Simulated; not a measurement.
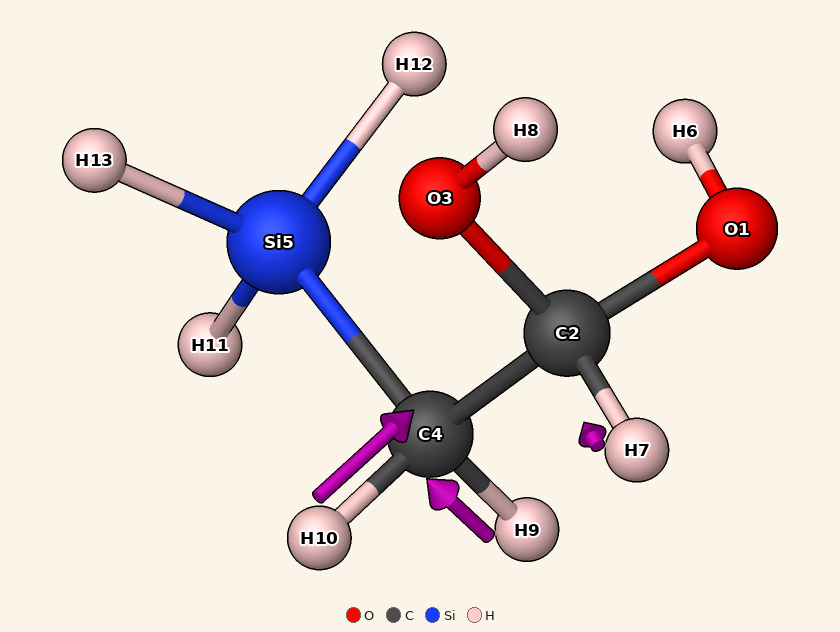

The arrows show one normal mode. Harmonic vibrations computed with RKS PBE0-D4/def2-TZVP at a stationary point of the same level.

> Describe the motion.

Mostly in-phase stretching of 2 C–H bonds.

> At what wavenumber does it lie?

3072 cm⁻¹; it is mode 30 of 33 counted from the lowest.

Time and hardware: the PBE0-D4/def2-TZVP vibrational analysis behind this (13 atoms in its input) took 3.5 min on 4 threads (processor not recorded). The program was a development build.
